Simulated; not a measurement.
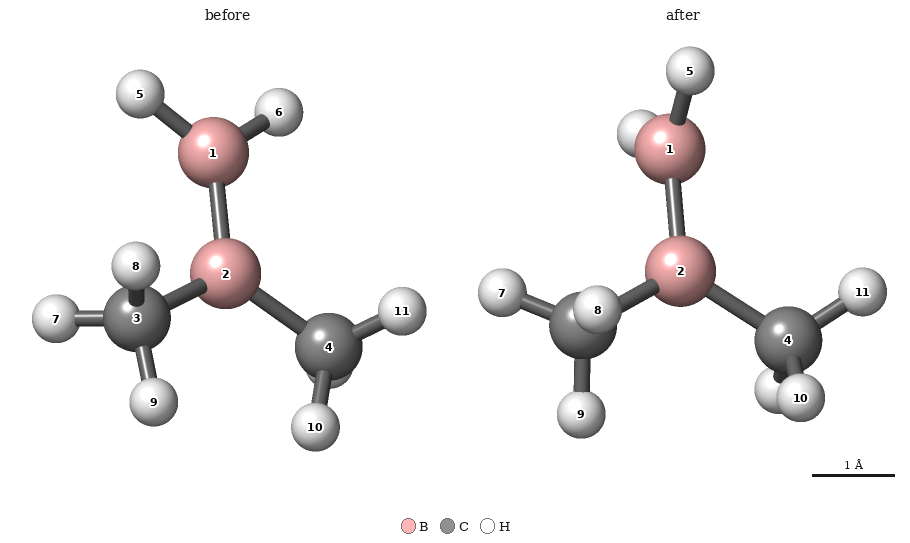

The structure of C2H8B2 before (left) and after (right) a relaxation, at one scale.

Style: ball-and-stick. Shown from a free direction.

The run was meant to prepare an end point of a later path (torsion) calculation, from a guessed geometry; whether the relaxed structure still is that end point isn't judged here.

Method: RKS r2SCAN-D4/STO-3G. Settings: no spin polarisation; force threshold 0.015 eV/Å; at most 40 steps.

### Describe what moved and what it gained.

After 12 geometry steps the energy has fallen by 1.219 eV. Largest force component: 3.9 eV/Å at the start, 0.011 eV/Å at the end. The atom that moves furthest after the best rigid fit is an H atom (1.24 Å). By element the largest moves are H 1.24 Å, C 0.27 Å, B 0.06 Å. Some distances before and after: C–H 1.166 → 1.104 Å, B–H 1.230 → 1.177 Å, B–B 1.596 → 1.631 Å, C–H 1.071 → 1.104 Å. Bond angles that change, for instance: H–C–H 115.2° → 106.7°, B–C–H 104.2° → 112.6°, B–C–H 110.8° → 114.8°. Among other motions, groups turn about B–B by about 85°, B–C by about 35°, B–C by about 30°.

Limits of the set-up: STO-3G is a minimal basis, so the numbers are rough.

Run time: the r2SCAN-D4/STO-3G relaxation behind this (12 atoms in its input) took 24 s of wall time on one thread (processor not recorded). Command: `dft run input.yaml --threads 1 --pin off --max-ram 2048MiB --backend cpu --events-out ev --progress --plain --runs-dir out`. The program was a development build.
